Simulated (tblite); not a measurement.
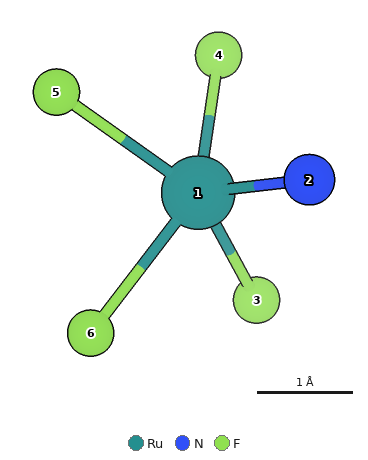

*The input geometry (ball-and-stick view, seen at a tilt; atoms are numbered from 1 in the order of the input). Sticks mark near contacts.*

Geometry relaxation, with input and output: RuNF₄ (charge −1)

- system: RuNF₄, charge −1, SMILES [N]#[Ru-]([F])([F])([F])[F]
- method: GFN2-xTB geometry optimisation, gas phase (tblite 0.8.0)

The program's output
```
step      E/eV     max force
  0    -689.80106    1.129
  1    -689.81018    0.651
  2    -689.81422    0.187
  3    -689.81517    0.088
  4    -689.81575    0.089
  5    -689.81632    0.098
  6    -689.81680    0.083
  7    -689.81702    0.039
  8    -689.81709    0.025
  9    -689.81713    0.024
 10    -689.81716    0.019
 11    -689.81718    0.011
 12    -689.81718    0.010
```

Trajectory as extended XYZ (Å, eV, eV/Å), 13 frames, from step=0 to step=12
```
6
Properties=species:S:1:pos:R:3:forces:R:3 step=0 energy=-689.80106
Ru    0.0175   -0.0054    0.1258   -0.3540   0.2650  -1.0390
N    -0.0082    0.0018    1.7449    0.0720  -0.0040   0.9740
F     1.8414    0.0050   -0.4749   -0.0160  -0.0110  -0.0060
F    -0.0159    1.8415   -0.4880    0.0720  -0.2540   0.0710
F    -1.8268   -0.0164   -0.4601    0.1480   0.0010   0.0080
F    -0.0018   -1.8225   -0.4908    0.0790   0.0020  -0.0090
6
Properties=species:S:1:pos:R:3:forces:R:3 step=1 energy=-689.81018
Ru    0.0125   -0.0016    0.1109   -0.2150   0.1420   0.5980
N    -0.0072    0.0017    1.7588    0.0770  -0.0010  -0.5190
F     1.8412    0.0049   -0.4750   -0.0020   0.0020  -0.0240
F    -0.0148    1.8378   -0.4870    0.0520  -0.1330   0.0170
F    -1.8247   -0.0163   -0.4600    0.0280   0.0120  -0.0430
F    -0.0007   -1.8225   -0.4909    0.0600  -0.0220  -0.0300
6
Properties=species:S:1:pos:R:3:forces:R:3 step=2 energy=-689.81422
Ru    0.0099    0.0001    0.1159   -0.1320   0.0770   0.1080
N    -0.0064    0.0017    1.7545    0.0640   0.0030  -0.0700
F     1.8411    0.0049   -0.4753   -0.0430   0.0070  -0.0050
F    -0.0142    1.8362   -0.4867    0.0420  -0.1200   0.0170
F    -1.8243   -0.0162   -0.4604    0.0190   0.0170  -0.0390
F     0.0000   -1.8227   -0.4912    0.0510   0.0150  -0.0110
6
Properties=species:S:1:pos:R:3:forces:R:3 step=3 energy=-689.81517
Ru    0.0069    0.0019    0.1176   -0.0430   0.0060  -0.0270
N    -0.0050    0.0018    1.7536    0.0510   0.0060   0.0600
F     1.8403    0.0050   -0.4754   -0.0670   0.0130   0.0050
F    -0.0133    1.8336   -0.4863    0.0300  -0.0820   0.0070
F    -1.8237   -0.0159   -0.4612   -0.0080   0.0220  -0.0430
F     0.0011   -1.8224   -0.4915    0.0380   0.0340  -0.0020
6
Properties=species:S:1:pos:R:3:forces:R:3 step=4 energy=-689.81575
Ru    0.0042    0.0031    0.1184    0.0230  -0.0470  -0.0420
N    -0.0032    0.0019    1.7540    0.0370   0.0070   0.0810
F     1.8384    0.0054   -0.4754   -0.0740   0.0170   0.0080
F    -0.0122    1.8304   -0.4859    0.0180  -0.0390  -0.0050
F    -1.8236   -0.0152   -0.4625   -0.0310   0.0250  -0.0450
F     0.0026   -1.8216   -0.4917    0.0260   0.0380   0.0030
6
Properties=species:S:1:pos:R:3:forces:R:3 step=5 energy=-689.81632
Ru    0.0018    0.0035    0.1193    0.0630  -0.0740  -0.0160
N    -0.0005    0.0022    1.7552    0.0210   0.0050   0.0640
F     1.8351    0.0061   -0.4753   -0.0620   0.0170   0.0050
F    -0.0106    1.8263   -0.4857    0.0060   0.0040  -0.0160
F    -1.8241   -0.0140   -0.4648   -0.0420   0.0230  -0.0400
F     0.0046   -1.8200   -0.4918    0.0130   0.0250   0.0030
6
Properties=species:S:1:pos:R:3:forces:R:3 step=6 energy=-689.81680
Ru    0.0006    0.0025    0.1206    0.0560  -0.0590   0.0180
N     0.0024    0.0025    1.7569    0.0060   0.0000   0.0340
F     1.8309    0.0070   -0.4751   -0.0310   0.0120  -0.0030
F    -0.0090    1.8225   -0.4857   -0.0010   0.0320  -0.0210
F    -1.8254   -0.0125   -0.4678   -0.0320   0.0160  -0.0270
F     0.0067   -1.8182   -0.4920    0.0040  -0.0020  -0.0010
6
Properties=species:S:1:pos:R:3:forces:R:3 step=7 energy=-689.81702
Ru    0.0008    0.0011    0.1217    0.0180  -0.0180   0.0290
N     0.0040    0.0027    1.7583   -0.0010  -0.0050   0.0160
F     1.8282    0.0077   -0.4751   -0.0050   0.0060  -0.0100
F    -0.0082    1.8212   -0.4861   -0.0030   0.0290  -0.0160
F    -1.8265   -0.0114   -0.4698   -0.0110   0.0090  -0.0140
F     0.0079   -1.8173   -0.4921    0.0020  -0.0210  -0.0040
6
Properties=species:S:1:pos:R:3:forces:R:3 step=8 energy=-689.81709
Ru    0.0013    0.0004    0.1224   -0.0060   0.0060   0.0210
N     0.0044    0.0026    1.7590   -0.0020  -0.0060   0.0120
F     1.8275    0.0080   -0.4753    0.0040   0.0030  -0.0120
F    -0.0081    1.8215   -0.4865   -0.0010   0.0160  -0.0100
F    -1.8270   -0.0110   -0.4705    0.0020   0.0060  -0.0080
F     0.0082   -1.8175   -0.4922    0.0030  -0.0240  -0.0040
6
Properties=species:S:1:pos:R:3:forces:R:3 step=9 energy=-689.81713
Ru    0.0015    0.0001    0.1230   -0.0160   0.0150   0.0100
N     0.0044    0.0024    1.7597   -0.0020  -0.0070   0.0090
F     1.8273    0.0082   -0.4756    0.0050   0.0010  -0.0110
F    -0.0081    1.8221   -0.4870    0.0000   0.0040  -0.0040
F    -1.8272   -0.0107   -0.4710    0.0100   0.0040  -0.0040
F     0.0083   -1.8181   -0.4923    0.0030  -0.0190  -0.0010
6
Properties=species:S:1:pos:R:3:forces:R:3 step=10 energy=-689.81716
Ru    0.0014    0.0001    0.1237   -0.0130   0.0140   0.0000
N     0.0045    0.0022    1.7605   -0.0020  -0.0060   0.0050
F     1.8271    0.0084   -0.4761    0.0010   0.0010  -0.0080
F    -0.0081    1.8226   -0.4874   -0.0010  -0.0040   0.0010
F    -1.8272   -0.0103   -0.4715    0.0130   0.0040  -0.0010
F     0.0085   -1.8190   -0.4924    0.0020  -0.0080   0.0040
6
Properties=species:S:1:pos:R:3:forces:R:3 step=11 energy=-689.81718
Ru    0.0011    0.0003    0.1242   -0.0030   0.0060  -0.0040
N     0.0046    0.0019    1.7610   -0.0030  -0.0060   0.0000
F     1.8269    0.0085   -0.4764   -0.0020   0.0020  -0.0060
F    -0.0080    1.8227   -0.4876   -0.0020  -0.0050   0.0020
F    -1.8270   -0.0100   -0.4719    0.0100   0.0040  -0.0010
F     0.0087   -1.8195   -0.4924    0.0000   0.0000   0.0070
6
Properties=species:S:1:pos:R:3:forces:R:3 step=12 energy=-689.81718
Ru    0.0009    0.0005    0.1243    0.0040  -0.0010  -0.0030
N     0.0046    0.0017    1.7612   -0.0040  -0.0050  -0.0020
F     1.8268    0.0086   -0.4767   -0.0040   0.0020  -0.0040
F    -0.0080    1.8226   -0.4876   -0.0020  -0.0030   0.0020
F    -1.8267   -0.0098   -0.4721    0.0070   0.0040  -0.0010
F     0.0089   -1.8197   -0.4923   -0.0010   0.0030   0.0090
```

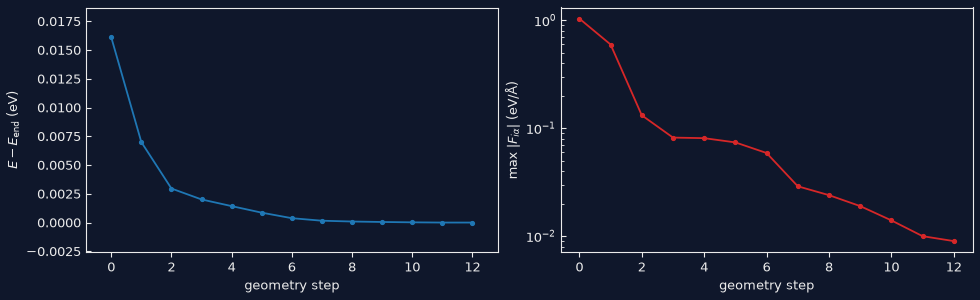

*Progress of the relaxation, step by step (steps are counted from 0).*

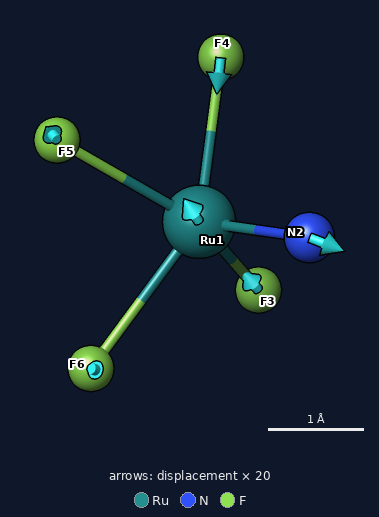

*The starting structure with the displacements as teal arrows, magnified 20 times (ball-and-stick view, seen at a tilt). The two geometries are laid on each other by the best rigid fit.*

After 12 geometry steps the energy has fallen by 0.016 eV. Largest force component: 1 eV/Å at the start, 0.009 eV/Å at the end. The largest moves after the best rigid fit, 0.021 Å, are those of N2 and F4. By element the largest moves are N 0.021 Å, F 0.020 Å, Ru 0.018 Å. Distances before and after: Ru1–F4 1.947 → 1.922 Å, Ru1–N2 1.619 → 1.637 Å, Ru1–F5 1.935 → 1.922 Å. (Atoms are counted from 1 in the order of the input.)

The run was set up as follows.

Input file
```
{"job": {"kind": "relax", "xc": "GFN2-xTB", "basis": "xTB"}, "charge": -1, "multiplicity": 1}
Ru     0.017500    -0.005400     0.125800
N     -0.008200     0.001800     1.744900
F      1.841400     0.005000    -0.474900
F     -0.015900     1.841500    -0.488000
F     -1.826800    -0.016400    -0.460100
F     -0.001800    -1.822500    -0.490800
```

The first line tells a small driver script what to run in tblite; the rest is the geometry in Å.

Launch command:
```bash
OMP_NUM_THREADS=1 python <driver script> task.json out
```

Key numbers

```tsv
quantity	value
outcome	converged
total energy	−689.8172 eV
hardware	1 CPU thread, shared host
peak memory	0.18 GiB
```

Time and hardware: the GFN2-xTB geometry optimisation behind this (6 atoms in its input) took 0.05 s (wall time) on one thread of Arm Neoverse V1. The machine was shared with other jobs.
